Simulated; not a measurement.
## CH$_{10}$ClNOSi: molecular dynamics (part 2 of 4)

CH$_{10}$ClNOSi; UKS PBE0/STO-3G. It belongs to a series of runs on one base structure; here: dynamics from the start.

Geometry of the input (Å):
```
Si -0.6538  -1.2830  0.5689
Cl 1.3706  -0.4917  1.7825
H  -0.5161  -2.6225  0.0021
H  -1.0861  -1.5611  1.9608
C  -1.8970  0.0295  -0.0031
H  0.9313  0.4602  -0.9242
O  0.4616  -0.7166  -1.0770
H  1.6563  0.8805  0.7257
N  1.5440  1.5416  -0.4249
H  -2.0515  -0.0259  -1.0740
H  -2.8526  -0.1226  0.4861
H  -1.5614  1.0352  0.2296
H  1.2332  -1.2682  -1.2012
H  2.4523  1.7911  -0.7796
H  0.9689  2.3537  -0.2719
```

### What the program printed, continued
```
md step    90: t =    45.00 fs  T =   573.5 K  F+E_penalty+E_count = -24836.62992340 eV  E_kin = 0.963617 eV  conserved = -24835.66630684 eV  (26 SCF iters)
md step    91: t =    45.50 fs  T =   691.4 K  F+E_penalty+E_count = -24836.83424129 eV  E_kin = 1.161813 eV  conserved = -24835.67242852 eV  (26 SCF iters)
md step    92: t =    46.00 fs  T =   827.1 K  F+E_penalty+E_count = -24837.06953944 eV  E_kin = 1.389875 eV  conserved = -24835.67966412 eV  (26 SCF iters)
md step    93: t =    46.50 fs  T =   913.6 K  F+E_penalty+E_count = -24837.21829584 eV  E_kin = 1.535256 eV  conserved = -24835.68304024 eV  (24 SCF iters)
md step    94: t =    47.00 fs  T =   914.0 K  F+E_penalty+E_count = -24837.21714662 eV  E_kin = 1.535816 eV  conserved = -24835.68133036 eV  (26 SCF iters)
md step    95: t =    47.50 fs  T =   835.0 K  F+E_penalty+E_count = -24837.07965514 eV  E_kin = 1.403046 eV  conserved = -24835.67660916 eV  (26 SCF iters)
md step    96: t =    48.00 fs  T =   712.8 K  F+E_penalty+E_count = -24836.86927159 eV  E_kin = 1.197791 eV  conserved = -24835.67148100 eV  (27 SCF iters)
md step    97: t =    48.50 fs  T =   590.8 K  F+E_penalty+E_count = -24836.66036977 eV  E_kin = 0.992719 eV  conserved = -24835.66765053 eV  (27 SCF iters)
md step    98: t =    49.00 fs  T =   502.6 K  F+E_penalty+E_count = -24836.51050686 eV  E_kin = 0.844639 eV  conserved = -24835.66586741 eV  (27 SCF iters)
md step    99: t =    49.50 fs  T =   464.8 K  F+E_penalty+E_count = -24836.44713775 eV  E_kin = 0.780957 eV  conserved = -24835.66618079 eV  (26 SCF iters)
md step   100: t =    50.00 fs  T =   474.8 K  F+E_penalty+E_count = -24836.46595653 eV  E_kin = 0.797900 eV  conserved = -24835.66805678 eV  (28 SCF iters)
md step   101: t =    50.50 fs  T =   516.8 K  F+E_penalty+E_count = -24836.53897082 eV  E_kin = 0.868481 eV  conserved = -24835.67048971 eV  (27 SCF iters)
md step   102: t =    51.00 fs  T =   569.9 K  F+E_penalty+E_count = -24836.63005541 eV  E_kin = 0.957690 eV  conserved = -24835.67236509 eV  (27 SCF iters)
md step   103: t =    51.50 fs  T =   618.2 K  F+E_penalty+E_count = -24836.71188345 eV  E_kin = 1.038736 eV  conserved = -24835.67314706 eV  (26 SCF iters)
md step   104: t =    52.00 fs  T =   654.9 K  F+E_penalty+E_count = -24836.77382746 eV  E_kin = 1.100453 eV  conserved = -24835.67337405 eV  (27 SCF iters)
md step   105: t =    52.50 fs  T =   678.9 K  F+E_penalty+E_count = -24836.81463592 eV  E_kin = 1.140776 eV  conserved = -24835.67385949 eV  (26 SCF iters)
md step   106: t =    53.00 fs  T =   688.9 K  F+E_penalty+E_count = -24836.83182858 eV  E_kin = 1.157660 eV  conserved = -24835.67416866 eV  (26 SCF iters)
md step   107: t =    53.50 fs  T =   686.6 K  F+E_penalty+E_count = -24836.82711644 eV  E_kin = 1.153742 eV  conserved = -24835.67337459 eV  (26 SCF iters)
md step   108: t =    54.00 fs  T =   681.0 K  F+E_penalty+E_count = -24836.81678351 eV  E_kin = 1.144304 eV  conserved = -24835.67247919 eV  (26 SCF iters)
md step   109: t =    54.50 fs  T =   680.7 K  F+E_penalty+E_count = -24836.81721655 eV  E_kin = 1.143896 eV  conserved = -24835.67332073 eV  (26 SCF iters)
md step   110: t =    55.00 fs  T =   682.1 K  F+E_penalty+E_count = -24836.82132490 eV  E_kin = 1.146269 eV  conserved = -24835.67505597 eV  (26 SCF iters)
md step   111: t =    55.50 fs  T =   674.9 K  F+E_penalty+E_count = -24836.80955298 eV  E_kin = 1.134116 eV  conserved = -24835.67543706 eV  (26 SCF iters)
md step   112: t =    56.00 fs  T =   657.3 K  F+E_penalty+E_count = -24836.77905964 eV  E_kin = 1.104545 eV  conserved = -24835.67451485 eV  (24 SCF iters)
md step   113: t =    56.50 fs  T =   637.5 K  F+E_penalty+E_count = -24836.74459557 eV  E_kin = 1.071174 eV  conserved = -24835.67342158 eV  (26 SCF iters)
md step   114: t =    57.00 fs  T =   625.3 K  F+E_penalty+E_count = -24836.72319842 eV  E_kin = 1.050726 eV  conserved = -24835.67247277 eV  (26 SCF iters)
md step   115: t =    57.50 fs  T =   627.1 K  F+E_penalty+E_count = -24836.72638976 eV  E_kin = 1.053807 eV  conserved = -24835.67258259 eV  (26 SCF iters)
md step   116: t =    58.00 fs  T =   638.7 K  F+E_penalty+E_count = -24836.74764661 eV  E_kin = 1.073278 eV  conserved = -24835.67436848 eV  (26 SCF iters)
md step   117: t =    58.50 fs  T =   642.9 K  F+E_penalty+E_count = -24836.75654896 eV  E_kin = 1.080257 eV  conserved = -24835.67629161 eV  (26 SCF iters)
md step   118: t =    59.00 fs  T =   621.7 K  F+E_penalty+E_count = -24836.72096549 eV  E_kin = 1.044611 eV  conserved = -24835.67635436 eV  (26 SCF iters)
md step   119: t =    59.50 fs  T =   572.6 K  F+E_penalty+E_count = -24836.63630548 eV  E_kin = 0.962248 eV  conserved = -24835.67405711 eV  (27 SCF iters)
md step   120: t =    60.00 fs  T =   513.6 K  F+E_penalty+E_count = -24836.53372321 eV  E_kin = 0.863099 eV  conserved = -24835.67062402 eV  (26 SCF iters)
md step   121: t =    60.50 fs  T =   471.9 K  F+E_penalty+E_count = -24836.46154530 eV  E_kin = 0.793013 eV  conserved = -24835.66853255 eV  (27 SCF iters)
md step   122: t =    61.00 fs  T =   463.5 K  F+E_penalty+E_count = -24836.44849823 eV  E_kin = 0.778797 eV  conserved = -24835.66970111 eV  (27 SCF iters)
md step   123: t =    61.50 fs  T =   478.3 K  F+E_penalty+E_count = -24836.47675474 eV  E_kin = 0.803645 eV  conserved = -24835.67310970 eV  (27 SCF iters)
md step   124: t =    62.00 fs  T =   488.8 K  F+E_penalty+E_count = -24836.49691620 eV  E_kin = 0.821422 eV  conserved = -24835.67549469 eV  (27 SCF iters)
md step   125: t =    62.50 fs  T =   475.9 K  F+E_penalty+E_count = -24836.47449732 eV  E_kin = 0.799732 eV  conserved = -24835.67476525 eV  (27 SCF iters)
md step   126: t =    63.00 fs  T =   445.3 K  F+E_penalty+E_count = -24836.42018174 eV  E_kin = 0.748191 eV  conserved = -24835.67199071 eV  (26 SCF iters)
md step   127: t =    63.50 fs  T =   419.3 K  F+E_penalty+E_count = -24836.37474931 eV  E_kin = 0.704580 eV  conserved = -24835.67016939 eV  (26 SCF iters)
md step   128: t =    64.00 fs  T =   414.0 K  F+E_penalty+E_count = -24836.36657321 eV  E_kin = 0.695701 eV  conserved = -24835.67087253 eV  (26 SCF iters)
md step   129: t =    64.50 fs  T =   426.7 K  F+E_penalty+E_count = -24836.38938681 eV  E_kin = 0.717030 eV  conserved = -24835.67235721 eV  (27 SCF iters)
md step   130: t =    65.00 fs  T =   448.4 K  F+E_penalty+E_count = -24836.42550107 eV  E_kin = 0.753429 eV  conserved = -24835.67207218 eV  (27 SCF iters)
md step   131: t =    65.50 fs  T =   481.4 K  F+E_penalty+E_count = -24836.47951076 eV  E_kin = 0.808909 eV  conserved = -24835.67060190 eV  (26 SCF iters)
md step   132: t =    66.00 fs  T =   534.7 K  F+E_penalty+E_count = -24836.56962765 eV  E_kin = 0.898464 eV  conserved = -24835.67116379 eV  (26 SCF iters)
md step   133: t =    66.50 fs  T =   601.0 K  F+E_penalty+E_count = -24836.68467072 eV  E_kin = 1.009839 eV  conserved = -24835.67483139 eV  (26 SCF iters)
md step   134: t =    67.00 fs  T =   649.4 K  F+E_penalty+E_count = -24836.77013257 eV  E_kin = 1.091181 eV  conserved = -24835.67895122 eV  (26 SCF iters)
md step   135: t =    67.50 fs  T =   645.8 K  F+E_penalty+E_count = -24836.76563465 eV  E_kin = 1.085222 eV  conserved = -24835.68041255 eV  (26 SCF iters)
md step   136: t =    68.00 fs  T =   579.4 K  F+E_penalty+E_count = -24836.65149988 eV  E_kin = 0.973634 eV  conserved = -24835.67786555 eV  (26 SCF iters)
md step   137: t =    68.50 fs  T =   475.0 K  F+E_penalty+E_count = -24836.47006971 eV  E_kin = 0.798157 eV  conserved = -24835.67191283 eV  (27 SCF iters)
md step   138: t =    69.00 fs  T =   386.1 K  F+E_penalty+E_count = -24836.31440679 eV  E_kin = 0.648726 eV  conserved = -24835.66568040 eV  (26 SCF iters)
md step   139: t =    69.50 fs  T =   365.7 K  F+E_penalty+E_count = -24836.27854973 eV  E_kin = 0.614571 eV  conserved = -24835.66397842 eV  (26 SCF iters)
md step   140: t =    70.00 fs  T =   427.7 K  F+E_penalty+E_count = -24836.38741489 eV  E_kin = 0.718731 eV  conserved = -24835.66868404 eV  (26 SCF iters)
md step   141: t =    70.50 fs  T =   532.8 K  F+E_penalty+E_count = -24836.57115402 eV  E_kin = 0.895297 eV  conserved = -24835.67585710 eV  (26 SCF iters)
md step   142: t =    71.00 fs  T =   619.7 K  F+E_penalty+E_count = -24836.72115104 eV  E_kin = 1.041252 eV  conserved = -24835.67989935 eV  (25 SCF iters)
md step   143: t =    71.50 fs  T =   650.3 K  F+E_penalty+E_count = -24836.77156627 eV  E_kin = 1.092745 eV  conserved = -24835.67882092 eV  (26 SCF iters)
md step   144: t =    72.00 fs  T =   628.9 K  F+E_penalty+E_count = -24836.73159071 eV  E_kin = 1.056808 eV  conserved = -24835.67478276 eV  (26 SCF iters)
md step   145: t =    72.50 fs  T =   586.0 K  F+E_penalty+E_count = -24836.65626633 eV  E_kin = 0.984776 eV  conserved = -24835.67148993 eV  (26 SCF iters)
md step   146: t =    73.00 fs  T =   548.5 K  F+E_penalty+E_count = -24836.59280702 eV  E_kin = 0.921697 eV  conserved = -24835.67111044 eV  (26 SCF iters)
md step   147: t =    73.50 fs  T =   521.3 K  F+E_penalty+E_count = -24836.54866588 eV  E_kin = 0.876016 eV  conserved = -24835.67264940 eV  (26 SCF iters)
md step   148: t =    74.00 fs  T =   495.1 K  F+E_penalty+E_count = -24836.50510699 eV  E_kin = 0.831925 eV  conserved = -24835.67318235 eV  (26 SCF iters)
md step   149: t =    74.50 fs  T =   468.4 K  F+E_penalty+E_count = -24836.45817005 eV  E_kin = 0.787149 eV  conserved = -24835.67102129 eV  (26 SCF iters)
these checks for a lower state are left out or cut short: starts, cluster_reference, orbital_swaps, neighbouring_geometries, increment
599 factors; integrals over basis functions are off by at most 1.7e-5 eV
mean field -24836.44091057 eV, -912.7223687190 hartree, gradient 1.2e-5 eV, S^2 0.000000; 0 other end points of the search recorded, 0 dependent functions left out
the calculation of the forces begins
reference -24836.44093206 eV, -912.7223695090 hartree; 31, 31 occupied and 12, 12 virtual orbitals, 599 factors
599 factors; integrals over basis functions are off by at most 1.7e-5 eV
mean field evaluation 1184: about -24836.4409 eV, gradient 3.4e-6 eV
mean field -24836.44091057 eV, -912.7223687190 hartree, gradient 1.2e-5 eV, S^2 0.000000; 1 other end points of the search recorded, 0 dependent functions left out
the calculation of the forces begins
reference -24836.44093206 eV, -912.7223695090 hartree; 31, 31 occupied and 12, 12 virtual orbitals, 599 factors
md step   150: t =    75.00 fs  T =   459.9 K  F+E_penalty+E_count = -24836.44091057 eV  E_kin = 0.772794 eV  conserved = -24835.66811694 eV  (25 SCF iters)
```

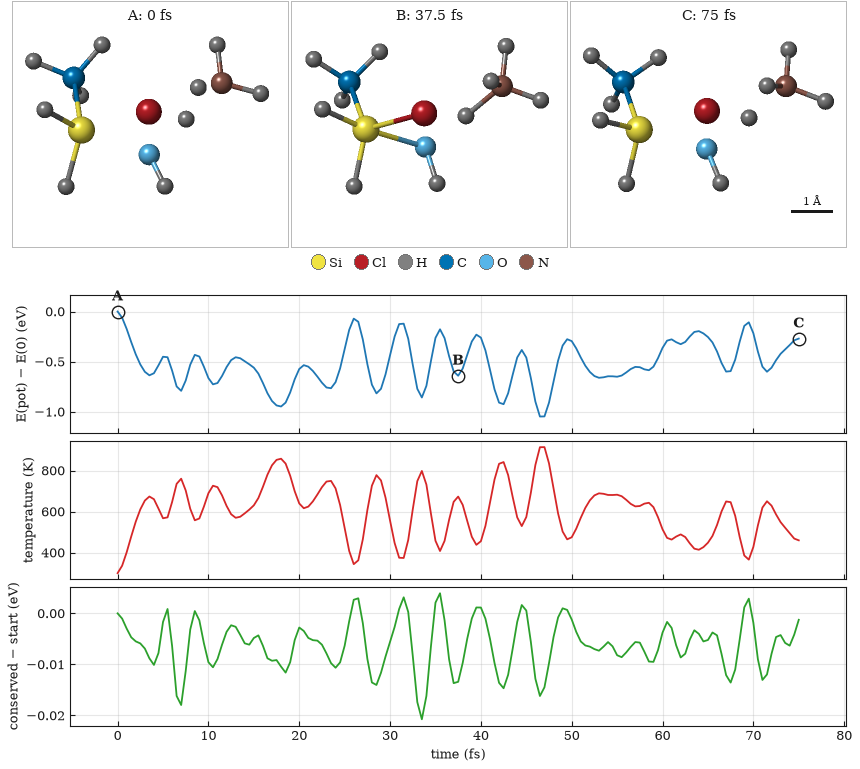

Frames of the molecular dynamics (ball-and-stick, seen at a tilt) above the curves, on which the letters mark them. The trajectory kept here has 151 frames over 75 fs. The temperature starts at 300 K, ranges from 300 to 914 K and averages 589 K over the second half. The potential energy ends 0.270 eV below its first value. The conserved quantity stays within 0.025 eV. After an unweighted best fit of the last frame on the first, the root-mean-square displacement is 0.33 Å, and H10 has moved furthest (0.67 Å).

```
Total energy: -24836.44093206 eV, -912.7223695090 hartree
Atom 0 at    -0.652269    -1.278840     0.584980 Å, force     2.855569     1.104575    -2.571961 eV/Å
Atom 1 at     1.332367    -0.461580     1.721933 Å, force    -1.128674    -0.256287    -0.677975 eV/Å
Atom 2 at    -0.620630    -2.461660    -0.232227 Å, force    -0.099173    -0.614082     0.151626 eV/Å
Atom 3 at    -1.069846    -1.797369     1.813909 Å, force    -0.286438    -0.273300     1.497999 eV/Å
Atom 4 at    -2.019121    -0.158147     0.031516 Å, force     0.233953     1.310872     0.378017 eV/Å
Atom 5 at     1.043927     0.541801    -0.914964 Å, force    -1.003538    -2.619608     0.219450 eV/Å
Atom 6 at     0.412516    -0.600946    -1.010298 Å, force     3.475595     0.575123     1.290655 eV/Å
Atom 7 at     1.771454     1.091740     0.489343 Å, force    -0.106790    -1.952273     5.517614 eV/Å
Atom 8 at     1.770118     1.522880    -0.380768 Å, force     0.459122     1.755960    -6.297659 eV/Å
Atom 9 at    -2.471290    -0.549844    -0.874757 Å, force    -0.533665    -0.320819     0.044931 eV/Å
Atom 10 at    -2.717138    -0.097080     0.880363 Å, force    -0.329768     0.327342    -0.743976 eV/Å
Atom 11 at    -1.671654     0.862554    -0.262636 Å, force    -0.276417    -0.744849     0.646338 eV/Å
Atom 12 at     1.265443    -1.281391    -0.964590 Å, force    -2.306053     2.048883    -0.296524 eV/Å
Atom 13 at     2.768169     1.661818    -0.721639 Å, force    -1.030115    -0.245136     0.249192 eV/Å
Atom 14 at     1.269914     2.435067    -0.461777 Å, force     0.076391    -0.096400     0.592274 eV/Å
Dipole moment:     0.386826     0.845114    -0.712653 e Å
```

### Trajectory as extended XYZ (Å, eV, eV/Å), 31 of the 151 frames kept, from step=0 to step=150
```
15
Properties=species:S:1:pos:R:3:forces:R:3 step=0 time_fs=0.0 energy=-24836.17097 temperature=300.0
Si   -0.6538   -1.2830    0.5689    2.1181   0.9093  -0.6925
Cl    1.3706   -0.4917    1.7825   -0.6117   0.2973  -1.0641
H    -0.5161   -2.6225    0.0021   -0.5241   0.1572   0.0343
H    -1.0861   -1.5611    1.9608    0.2113   0.1305  -0.7043
C    -1.8970    0.0295   -0.0031    0.2428  -0.9276   0.0393
H     0.9313    0.4602   -0.9242   -0.0441  -1.2675   0.0362
O     0.4616   -0.7166   -1.0770   -3.2847   4.3654   2.4102
H     1.6563    0.8805    0.7257   -0.3258   1.7421  -3.2558
N     1.5440    1.5416   -0.4249   -1.3068  -6.0727   3.8910
H    -2.0515   -0.0259   -1.0740   -0.0681   0.0329  -0.4387
H    -2.8526   -0.1226    0.4861   -0.3788  -0.0113   0.2119
H    -1.5614    1.0352    0.2296    0.2217   0.2602   0.1811
H     1.2332   -1.2682   -1.2012    2.9461  -2.1174  -0.0675
H     2.4523    1.7911   -0.7796    1.7124   0.7234  -0.7130
H     0.9689    2.3537   -0.2719   -0.9083   1.7783   0.1320
15
Properties=species:S:1:pos:R:3:forces:R:3 step=5 time_fs=2.5 energy=-24836.69893 temperature=610.7
Si   -0.6442   -1.2812    0.5805    1.5196   0.6745   0.3882
Cl    1.3624   -0.4933    1.7767   -0.8662   0.0342  -1.1928
H    -0.5702   -2.6110   -0.0184   -0.3075   0.1923   0.0190
H    -1.1289   -1.6082    1.9996    0.5544   0.4135  -1.5752
C    -1.8964    0.0294   -0.0095   -0.8077  -2.3608  -1.2112
H     0.9864    0.4391   -0.9124   -1.2142  -1.5644  -0.4029
O     0.4605   -0.6967   -1.0776    0.7264   1.7324   1.6965
H     1.6735    0.9194    0.5933   -0.2229   1.5780  -1.7749
N     1.5420    1.5265   -0.4205   -0.0130  -1.1138   2.3427
H    -2.1010   -0.0992   -1.1224    0.4875   0.6419   1.6053
H    -2.8540   -0.1458    0.5099    0.2888   0.2516  -0.0963
H    -1.5374    1.0088    0.2430    0.1536   0.9197  -0.1273
H     1.2925   -1.2902   -1.1938   -0.5238   0.2095   0.3720
H     2.5048    1.7714   -0.8097   -0.9455   0.0657   0.4369
H     0.9699    2.4366   -0.2296    1.1704  -1.6742  -0.4800
15
Properties=species:S:1:pos:R:3:forces:R:3 step=10 time_fs=5.0 energy=-24836.62195 temperature=567.4
Si   -0.6314   -1.2778    0.5928    1.1357   0.9355   0.4308
Cl    1.3526   -0.4949    1.7689   -1.3156  -0.4855  -1.2659
H    -0.6419   -2.5884   -0.0385    0.0654   0.1666  -0.1251
H    -1.1412   -1.6324    1.9519    0.3467   0.3211  -0.8150
C    -1.8990    0.0187   -0.0207    0.1469  -0.9266   0.7712
H     0.9741    0.3290   -0.9221   -1.2237  -0.6438  -0.2902
O     0.4611   -0.6700   -1.0718    2.7472  -1.2499   0.8944
H     1.6842    1.0284    0.3947    1.2012  -3.0191   6.8714
N     1.5395    1.5070   -0.4091    0.2443   4.6731  -6.8110
H    -2.1247   -0.1371   -1.0914    0.3810   0.6731   0.3767
H    -2.8416   -0.1550    0.5295    0.3419   0.3086  -0.1289
H    -1.5081    1.0255    0.2469   -0.5572  -0.4973  -0.7034
H     1.3357   -1.3095   -1.1676   -2.5198   1.6772   0.3867
H     2.5125    1.7576   -0.8189   -1.7207  -0.2987   0.7132
H     1.0275    2.4376   -0.2115    0.7268  -1.6342  -0.3050
15
Properties=species:S:1:pos:R:3:forces:R:3 step=15 time_fs=7.5 energy=-24836.85927 temperature=702.9
Si   -0.6161   -1.2723    0.6057    0.8719   1.5443  -1.5579
Cl    1.3407   -0.4972    1.7589   -1.3209  -0.7303  -1.0385
H    -0.7096   -2.5558   -0.0656    0.4306   0.1073  -0.1902
H    -1.1347   -1.6393    1.8624   -0.2250  -0.1206   1.2229
C    -1.9005    0.0031   -0.0277    1.4893  -0.0092   2.8792
H     0.9054    0.2092   -0.9434    1.5136   4.8737   0.7681
O     0.4695   -0.6484   -1.0625   -2.9190  -4.3751   0.5226
H     1.7478    1.0159    0.4987   -0.2532   0.1587   0.2713
N     1.5383    1.5007   -0.4189    0.3357  -3.5124  -0.0245
H    -2.1280   -0.1378   -1.0454   -0.1178   0.1545  -1.8907
H    -2.8125   -0.1471    0.5434   -0.3152   0.1264   0.1832
H    -1.5083    1.0196    0.2122   -0.5734  -0.6376  -0.6409
H     1.2534   -1.2475   -1.1213    0.8753  -0.8910  -0.2030
H     2.4412    1.7327   -0.7965    1.8920   0.5401  -0.9741
H     1.1166    2.3676   -0.2071   -1.6838   2.7711   0.6726
```

Time and hardware: the PBE0/STO-3G dynamics run behind this (15 atoms in its input) took 13 min of wall time on one thread of Arm Neoverse V1. The command was `dft run input.yaml --threads 1 --pin off --max-ram 2048MiB --backend cpu --events-out ev --progress --plain --runs-dir out`. The host was shared with other jobs. The program was a development build.
